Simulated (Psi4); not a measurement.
**BBrCl2 (bromodichloroborane): wB97X/cc-pVDZ**

Aim: the vertical singlet–triplet gap of BBrCl2 (bromodichloroborane) at wB97X/cc-pVDZ, from 2 runs. 

The results are computed with Psi4 1.11.

4 further runs of the same task are left out: 4 that didn't finish.

## Step 1: The system as given

BBrCl2: 4 atoms, total charge 0, spin state singlet. As SMILES, `ClB(Cl)Br`. The coordinates come from a PBE0-D4/def2-TZVP relaxation.

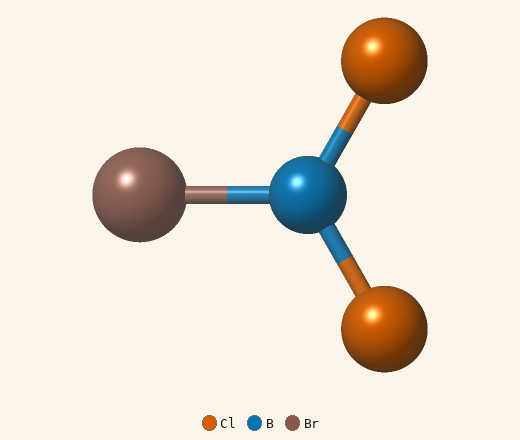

Viewed from a chosen angle; chlorine orange, boron blue, bromine brown.

## Step 2: A single-point energy at wB97X/cc-pVDZ

bbrcl2.xyz reads:

```xyz
4
BBrCl2
Cl     0.582100     0.666000     1.510800
B      0.037200    -0.038100     0.022100
Cl     0.444300    -1.679200    -0.365600
Br    -1.008100     0.991100    -1.187600
```

run.py reads:

```python
import numpy as np
from ase.calculators.psi4 import Psi4
from ase.io import read

atoms = read('bbrcl2.xyz')
calc = Psi4(atoms=atoms, method='wb97x', basis='cc-pVDZ', memory='1600MB', num_threads=1, charge=0, multiplicity=1, label='bbrcl2', reference='rks')
calc.psi4.set_options({'puream': True, 'e_convergence': 1e-09, 'd_convergence': 1e-08, 'scf_type': 'pk', 'dft_radial_points': 99, 'dft_spherical_points': 590})
atoms.calc = calc

print(f'energy: {atoms.get_potential_energy():.6f} eV')
```

Launch:

```console
python run.py
```

bbrcl2.dat:

```text
[...]
  Running in c1 symmetry.
[...]
  Nuclear repulsion =  351.409229119585689
[...]
  Multiplicity = 1
[...]
  Nalpha       = 37
  Nbeta        = 37
[...]
    Number of basis functions: 77
[...]
   @RKS iter   1: -3519.39710523556187   -1.32769e+00   7.59304e-03 ADIIS/DIIS
[...]
   @RKS iter  11: -3519.52394014183483   -1.18234e-11   6.99079e-09 DIIS
[...]
    Orbital Energies [Eh]
    ---------------------
    Doubly Occupied:
       1A   -482.678634     2A   -101.537081     3A   -101.537064
       4A    -62.559872     5A    -56.376744     6A    -56.374861
       7A    -56.374134     8A     -9.576146     9A     -9.576089
      10A     -8.824715    11A     -7.335576    12A     -7.335557
      13A     -7.329590    14A     -7.329570    15A     -7.327479
      16A     -7.327460    17A     -7.004572    18A     -6.655517
      19A     -6.647781    20A     -6.645283    21A     -2.776742
      22A     -2.774787    23A     -2.772886    24A     -2.766782
      25A     -2.766653    26A     -1.022076    27A     -0.978231
      28A     -0.929005    29A     -0.640636    30A     -0.562930
      31A     -0.549693    32A     -0.515036    33A     -0.451052
      34A     -0.446799    35A     -0.445747    36A     -0.420545
[...]
  @RKS Final Energy: -3519.52394014183483
   => Energetics <=
    Nuclear Repulsion Energy =            351.4092291195856887
    One-Electron Energy =               -5585.9933626546117011
    Two-Electron Energy =                1833.4835414979968391
    DFT Exchange-Correlation Energy =    -118.4233481048056262
    Empirical Dispersion Energy =           0.0000000000000000
    VV10 Nonlocal Energy =                  0.0000000000000000
    Total Energy =                      -3519.5239401418343732
[...]
 Multipole Moments:
 ------------------------------------------------------------------------------------
     Multipole            Electronic (a.u.)      Nuclear  (a.u.)        Total (a.u.)
 ------------------------------------------------------------------------------------
 L = 1.  Multiply by 2.5417464519 to convert [e a0] to [Debye]
 Dipole X            :         -4.4916111            4.4863051           -0.0053060
 Dipole Y            :          4.4220126           -4.4166878            0.0053248
 Dipole Z            :         -5.1966916            5.1907745           -0.0059171
 Magnitude           :                                                    0.0095666
[...]
```

The script printed:

```text
energy: -95771.124557 eV
```

Run time: 70 s. Hardware: 1 thread of Intel Xeon Platinum 8259CL at 2.50GHz (Skylake/Cascade Lake), shared host; peak memory 1 GiB.

## Step 3: The triplet

calc.py reads:

```python
import psi4

psi4.set_memory('1600 MB')
psi4.set_num_threads(1)
psi4.set_output_file('output.dat', False)

molecule = psi4.geometry("""
0 3
Cl     1.10000958     1.25855760     2.85499823
B      0.07029781    -0.07199857     0.04176295
Cl     0.83960532    -3.17322811    -0.69088387
Br    -1.90503291     1.87290756    -2.24423875
units au
symmetry c1
no_reorient
no_com
""")

psi4.set_options({
    'reference': 'uks',
    'puream': True,
    'e_convergence': 1e-09,
    'd_convergence': 1e-08,
    'scf_type': 'pk',
    'dft_radial_points': 99,
    'dft_spherical_points': 590,
    'maxiter': 200,
})

energy_value, wavefunction = psi4.energy("wb97x/cc-pVDZ", return_wfn=True)
print('E =', round(energy_value, 9))
for k, v in sorted(psi4.core.scalar_variables().items()):
    print(f'{k:45s} {v:18.10f}')
```

Launch:

```console
python calc.py
```

output.dat:

```text
[...]
  Running in c1 symmetry.
[...]
  Nuclear repulsion =  351.409228964059366
[...]
  Multiplicity = 3
[...]
  Nalpha       = 38
  Nbeta        = 36
[...]
    Number of basis functions: 77
[...]
   @UKS iter   1: -3519.20009893098950   -1.13068e+00   7.03721e-03 DIIS/ADIIS
[...]
   @UKS iter  17: -3519.31572182582977   -5.00222e-12   1.69524e-09 DIIS
[...]
   @S^2 Observed:                2.010164071E+00
[...]
    Orbital Energies [Eh]
    ---------------------
    Alpha Occupied:
       1A   -482.755551     2A   -101.522583     3A   -101.522564
       4A    -62.634959     5A    -56.454111     6A    -56.450219
       7A    -56.448488     8A     -9.559647     9A     -9.559594
      10A     -8.899387    11A     -7.318251    12A     -7.318235
      13A     -7.315360    14A     -7.315342    15A     -7.311420
      16A     -7.311405    17A     -6.897130    18A     -6.733155
      19A     -6.723727    20A     -6.716106    21A     -2.853493
      22A     -2.852280    23A     -2.846223    24A     -2.839675
      25A     -2.838943    26A     -1.017362    27A     -0.975184
      28A     -0.959611    29A     -0.640332    30A     -0.556917
      31A     -0.553607    32A     -0.516510    33A     -0.487199
      34A     -0.460003    35A     -0.451229    36A     -0.439169
[...]
  @UKS Final Energy: -3519.31572182582977
   => Energetics <=
    Nuclear Repulsion Energy =            351.4092289640593663
    One-Electron Energy =               -5584.3809568728320301
    Two-Electron Energy =                1832.0670668325940369
    DFT Exchange-Correlation Energy =    -118.4110607496510852
    Empirical Dispersion Energy =           0.0000000000000000
    VV10 Nonlocal Energy =                  0.0000000000000000
    Total Energy =                      -3519.3157218258297689
[...]
 Multipole Moments:
 ------------------------------------------------------------------------------------
     Multipole            Electronic (a.u.)      Nuclear  (a.u.)        Total (a.u.)
 ------------------------------------------------------------------------------------
 L = 1.  Multiply by 2.5417464519 to convert [e a0] to [Debye]
 Dipole X            :         32.7519612          -33.3512095           -0.5992483
 Dipole Y            :        -32.0522405           32.6423731            0.5901326
 Dipole Z            :         40.8558978          -41.5495974           -0.6936996
 Magnitude           :                                                    1.0902175
[...]
```

Standard output:

```text
E = -3519.315721826
CURRENT ENERGY                                  -3519.3157218258
CURRENT REFERENCE ENERGY                        -3519.3157218258
DD SOLVATION ENERGY                                 0.0000000000
DFT FUNCTIONAL TOTAL ENERGY                     -3519.3157218258
DFT TOTAL ENERGY                                -3519.3157218258
DFT VV10 ENERGY                                     0.0000000000
DFT XC ENERGY                                    -118.4110607497
GRID ELECTRONS ALPHA                               38.0000001397
GRID ELECTRONS BETA                                36.0000001236
GRID ELECTRONS TOTAL                               74.0000002632
NUCLEAR REPULSION ENERGY                          351.4092289641
ONE-ELECTRON ENERGY                             -5584.3809568728
PCM POLARIZATION ENERGY                             0.0000000000
PE ENERGY                                           0.0000000000
SCF ITERATION ENERGY                            -3519.3157218258
SCF ITERATIONS                                     17.0000000000
SCF TOTAL ENERGY                                -3519.3157218258
TWO-ELECTRON ENERGY                              1832.0670668326
XC GRID RADIAL POINTS                              99.0000000000
XC GRID SPHERICAL POINTS                          590.0000000000
XC GRID TOTAL POINTS                           214655.0000000000
```

It took 74 s on 1 thread of Intel Xeon Platinum 8259CL at 2.50GHz (Skylake/Cascade Lake), shared host; peak memory 0.97 GiB.

## Step 4: Results

At wB97X/cc-pVDZ:

| quantity | value |
| --- | --- |
| singlet: total energy | -3519.52394 Eh |
| singlet: dipole moment | 0.02 D |
| singlet: HOMO energy | -10.96 eV |
| singlet: LUMO energy | 0.57 eV |
| singlet: HOMO–LUMO gap | 11.53 eV |
| triplet: total energy | -3519.31572 Eh |
| triplet: dipole moment | 2.77 D |
| triplet: HOMO energy (highest over α and β) | -5.59 eV |
| triplet: LUMO energy (lowest over α and β) | -5.52 eV |
| triplet: ⟨S²⟩ | 2.010 |
| vertical energy of the triplet above the singlet | 5.666 eV |

In words: At this shape the triplet lies 5.67 eV (131 kcal/mol) above the singlet.
